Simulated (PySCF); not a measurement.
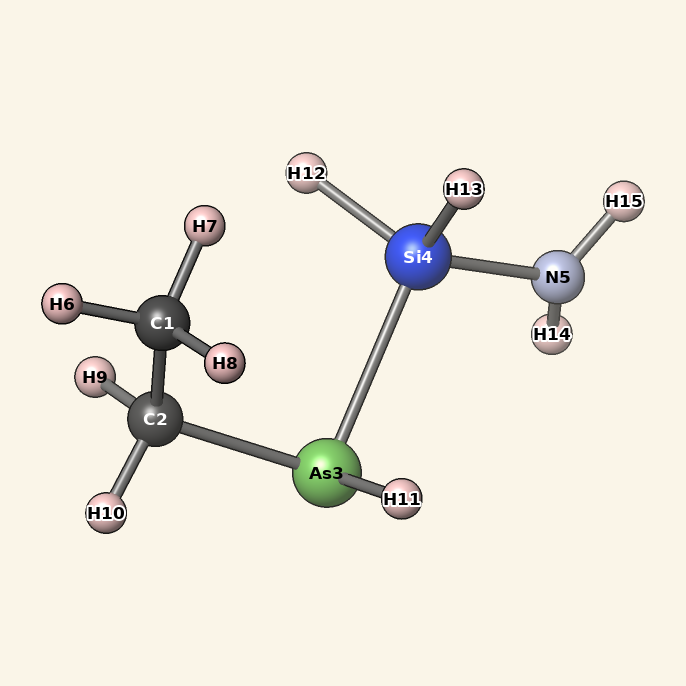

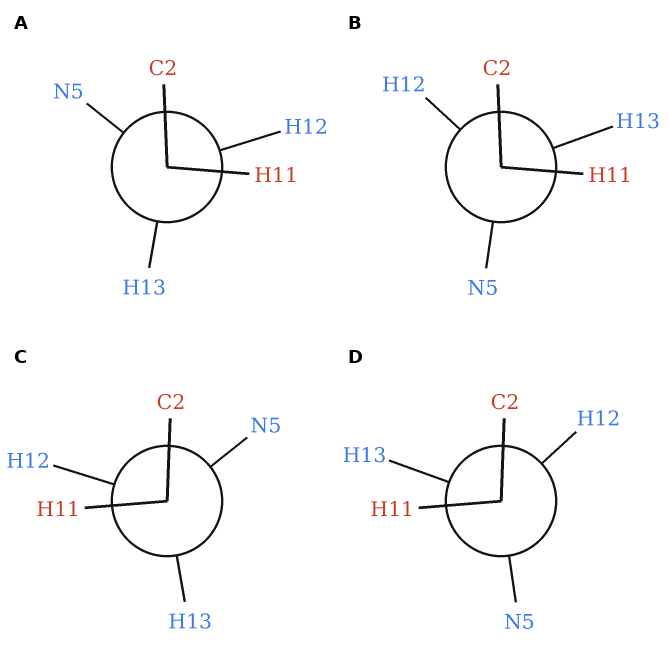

Distant atoms are faded towards the background colour. Bonds that would overlap in a projection are set slightly apart. Computed geometry: PBE0-D3(BJ)/def2-SVP optimisation. No frequency run is at hand to confirm it as a minimum.

> Which Newman projection shows the view along As3–Si4, with As3 in front?

B. The torsion angle C2–As3–Si4–N5 is −169°, antiperiplanar (anti).

Run time: the PBE0-D3(BJ)/def2-SVP geometry optimisation behind this (15 atoms in its input) took 60 s (wall time) on one thread (processor not recorded).
